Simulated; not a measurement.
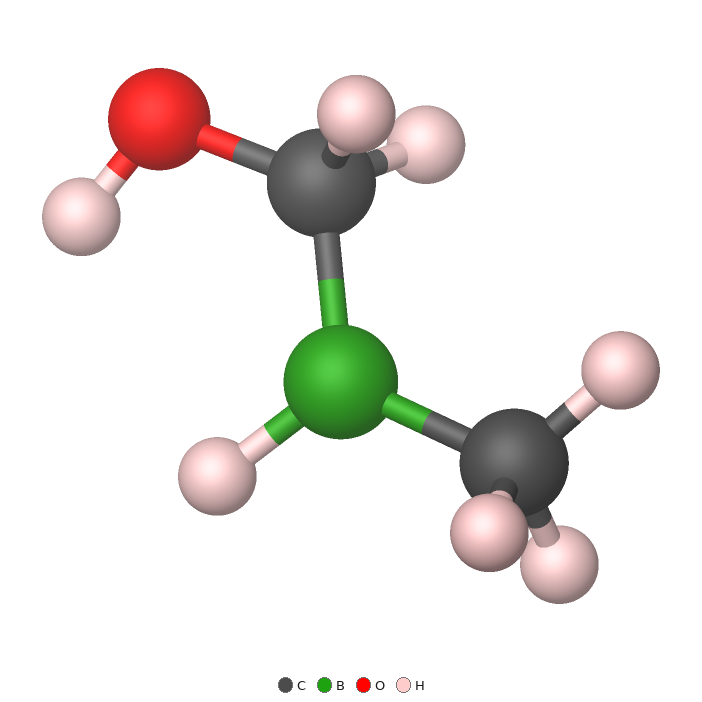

A ball-and-stick model of a molecule.

The geometry was computed by an optimisation with PBE0-D4/def2-TZVP.

Description:

The molecule is C₂H₇BO. As SMILES it reads `CBCO`. It has no ring. Among its groups: alcohol, B–H bond. The point group is Cs. Coordination: 2 C tetrahedral; 1 B trigonal planar; 1 O bent.

More results for the same structure follow; atom numbers are the same in all pictures, views and colours differ.

### Shape

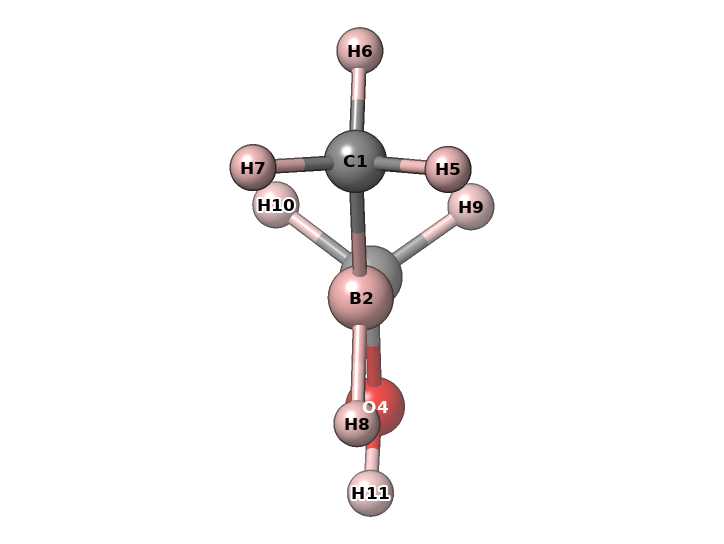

C3 lies behind B2. The molecule seen nearly along the B2–C3 bond, B2 in front. Atoms fade into the background with distance from the viewer.

Question: What is the torsion angle C1–B2–C3–O4? The sign is positive where the front bond must turn clockwise to cover the back bond.

Answer: 180°, antiperiplanar (anti).

### Levels of theory compared

Program: an electronic-structure code.

Compare HOMO energy (eV), HOMO–LUMO gap (eV) at these levels: B3LYP-D4/def2-TZVPP; B97M-V/def2-TZVPP; BHLYP-D4/def2-TZVPP; CAM-B3LYP-D4/def2-TZVPP; HSE06 (plane-wave form)-D4/def2-TZVPP; PBE0-D4/def2-QZVPP; PBE0-D4/def2-SVP; r2SCAN-D4/def2-TZVPP; r2SCAN0-D4/def2-TZVPP; ωB97M-V/def2-SVP; ωB97X-V/def2-TZVPP.

| level | HOMO energy (eV) | HOMO–LUMO gap (eV) |
| --- | --- | --- |
| B3LYP-D4/def2-TZVPP | −7.54 | 6.31 |
| B97M-V/def2-TZVPP | −6.62 | 4.97 |
| BHLYP-D4/def2-TZVPP | −9.43 | 9.47 |
| CAM-B3LYP-D4/def2-TZVPP | −9.29 | 9.39 |
| HSE06 (plane-wave form)-D4/def2-TZVPP | −7.39 | 6.01 |
| PBE0-D4/def2-QZVPP | −7.86 | 6.84 |
| PBE0-D4/def2-SVP | −7.46 | 6.56 |
| r2SCAN-D4/def2-TZVPP | −6.46 | 4.87 |
| r2SCAN0-D4/def2-TZVPP | −8.05 | 7.30 |
| ωB97M-V/def2-SVP | −9.91 | 11.06 |
| ωB97X-V/def2-TZVPP | −10.31 | 11.53 |

### Vibrations

Harmonic vibrations computed with RKS PBE0-D4/def2-TZVP at a stationary point of the same level.

Question: How many vibrational modes are there, and where do they lie?

Answer: 27 modes: 61, 121, 171, 219, 425, 443, 676, 743, 958, 1002, 1041, 1096, 1164, 1245, 1276, 1325, 1382, 1439, 1449, 1454, 2540, 2963, 2977, 3028, 3085, 3125, 3869 cm⁻¹.

### Dipole moment

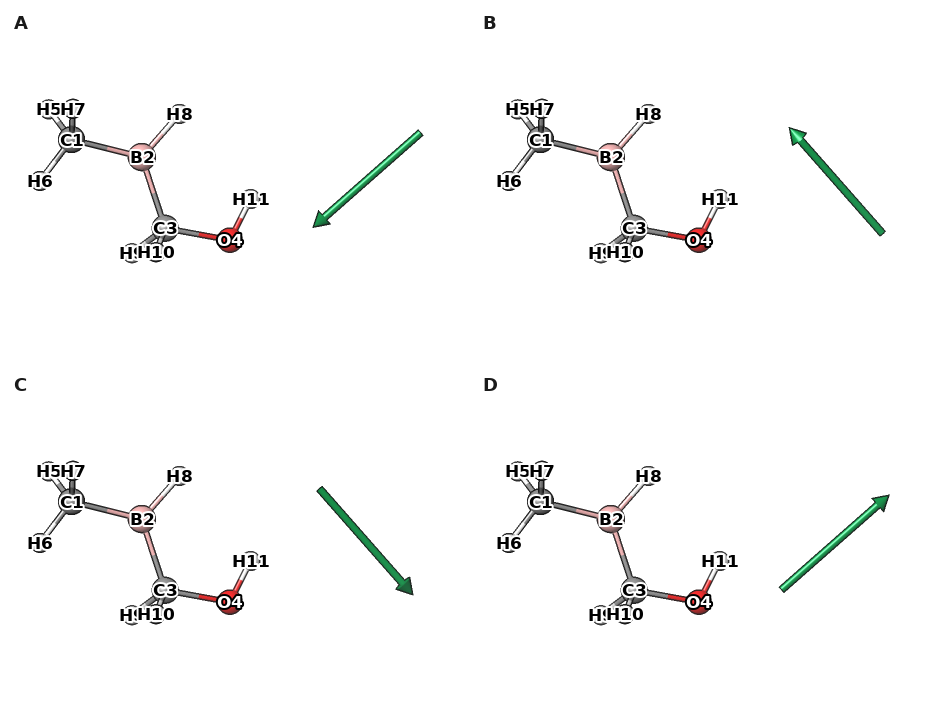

The same molecule four times, each with an arrow. Properties computed with RKS ωB97M-V/def2-TZVPP.

Question: Which arrow points along the dipole moment, from the negative to the positive end?

Answer: B. The dipole moment is 1.90 D; it points from the side of O4 to the side of H5, H7 (the outermost atoms at the two ends).

### Charges

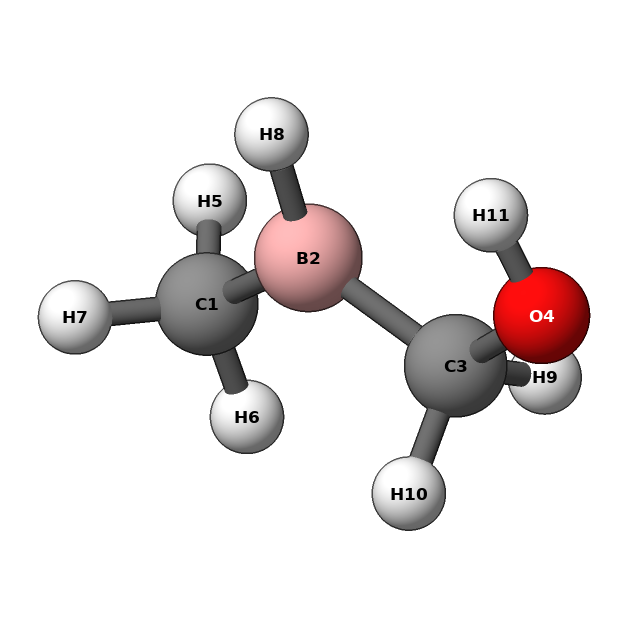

The questions are on Mulliken charges. Level of theory: RKS ωB97M-V/def2-TZVPP.

List the Mulliken charges.

```json
{"atom": "C1", "value (e)": "−0.34"}
{"atom": "B2", "value (e)": "−0.08"}
{"atom": "C3", "value (e)": "0.02"}
{"atom": "O4", "value (e)": "−0.34"}
{"atom": "H5", "value (e)": "0.11"}
{"atom": "H6", "value (e)": "0.10"}
{"atom": "H7", "value (e)": "0.11"}
{"atom": "H8", "value (e)": "0.05"}
{"atom": "H9", "value (e)": "0.09"}
{"atom": "H10", "value (e)": "0.09"}
{"atom": "H11", "value (e)": "0.18"}
```

Mulliken values depend strongly on the basis set and can even reverse the polarity of a bond.

Cost: 14 timed runs behind this (inputs of 11 atoms) needed 1 s to 2 min of wall time each (median 5.2 s), on 2 threads of Arm Neoverse V2. Of these: PBE0-D4/def2-SVP single point, 1 s; CAM-B3LYP-D4/def2-TZVPP single point, 3.9 s; B3LYP-D4/def2-TZVPP single point, 4.9 s; PBE0-D4/def2-QZVPP single point, 7.5 s; wB97M-V/def2-TZVPP single point, 12 s; PBE0-D4/def2-TZVP vibrational analysis, 2 min. Launch command: `dft run in.yaml --threads 2 --pin off --events-out ev --progress --plain --max-ram 4352MiB`. Each time covers all that its run computed. The hosts were shared with other jobs. The program was a development build.
